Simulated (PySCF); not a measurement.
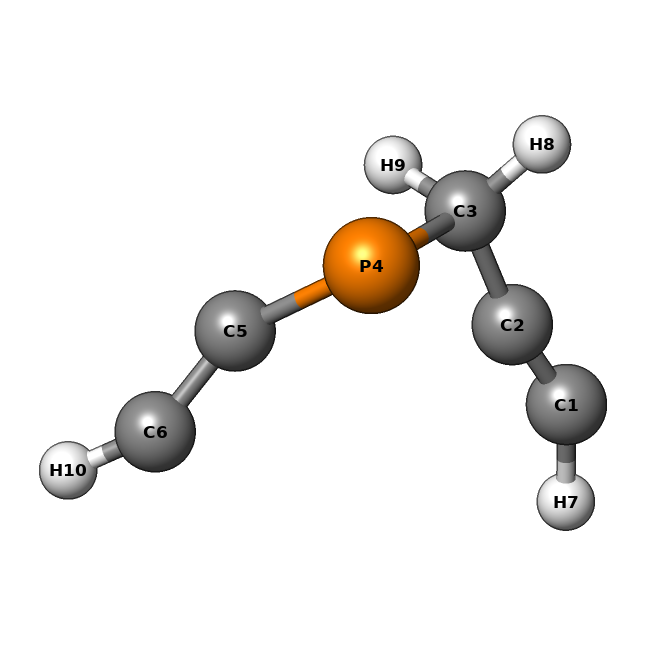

Every bond is drawn as one stick. Charge −1, singlet. Geometry: a distorted geometry made from a computed GFN2-xTB structure, not a minimum. Level of theory: PBE0/pcSseg-1 (PySCF 2.14.0).

**Which bond has the highest Mayer bond order?**

C1–C2, 2.81, at a length of 1.189 Å.

List the Mayer bond orders of C1–C2, C1–H7, C2–C3, C3–P4, C3–H8, C3–H9, P4–C5, C5–C6, C6–H10.

```json
{"bond": "C1–C2", "Mayer order": "2.81", "length (Å)": "1.189"}
{"bond": "C1–H7", "Mayer order": "0.99", "length (Å)": "1.181"}
{"bond": "C2–C3", "Mayer order": "1.01", "length (Å)": "1.450"}
{"bond": "C3–P4", "Mayer order": "0.87", "length (Å)": "2.016"}
{"bond": "C3–H8", "Mayer order": "0.94", "length (Å)": "1.099"}
{"bond": "C3–H9", "Mayer order": "0.93", "length (Å)": "1.111"}
{"bond": "P4–C5", "Mayer order": "1.19", "length (Å)": "1.756"}
{"bond": "C5–C6", "Mayer order": "2.52", "length (Å)": "1.332"}
{"bond": "C6–H10", "Mayer order": "0.97", "length (Å)": "1.039"}
```

Time and hardware: the PBE0/pcSseg-1 NMR shielding run behind this (10 atoms in its input) needed 28 s of wall time on one thread (processor not recorded).
